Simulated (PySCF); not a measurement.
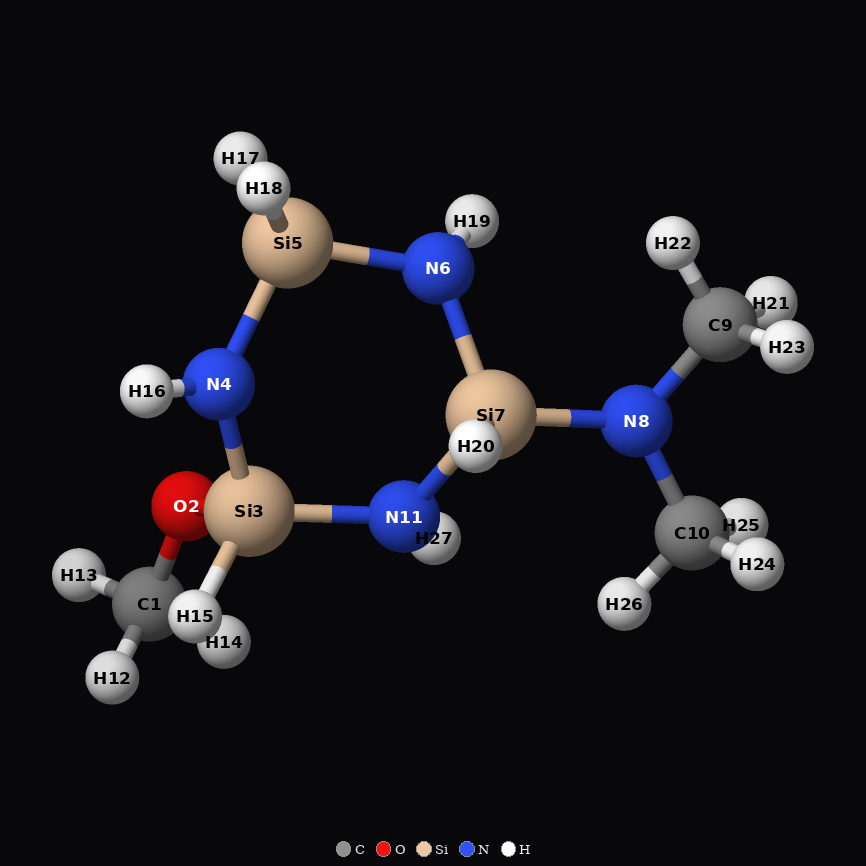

The computed structure is the end point of a PBE0-D3(BJ)/def2-SVP optimisation. No frequency run is at hand to confirm it as a minimum. Method: B3LYP/pcJ-1 indirect spin-spin coupling, non-relativistic, gas phase (PySCF 2.14.0). Isotopes: 13C, 1H, 15N, 17O, 29Si.

Give the spin–spin coupling constants of these pairs, with the number of bonds between them: O2/Si3, Si3/N4, Si7/N11, Si3/H27, O2/Si5, N4/Si7, Si7/H26.

```tsv
pair	bonds apart	J (Hz)
O2, Si3	1	−27.2
Si3, N4	1	19.6
Si7, N11	1	11.0
Si3, H27	2	1.6
O2, Si5	3	−0.6
N4, Si7	3	2.3
Si7, H26	3	−4.9
```

The B3LYP/pcJ-1 indirect spin-spin coupling run behind this (27 atoms in its input) took 4.4 min on 2 threads of Intel Xeon Platinum 8488C, with a peak memory of 4.1 GiB. The host was shared with other jobs, which can slow a run.
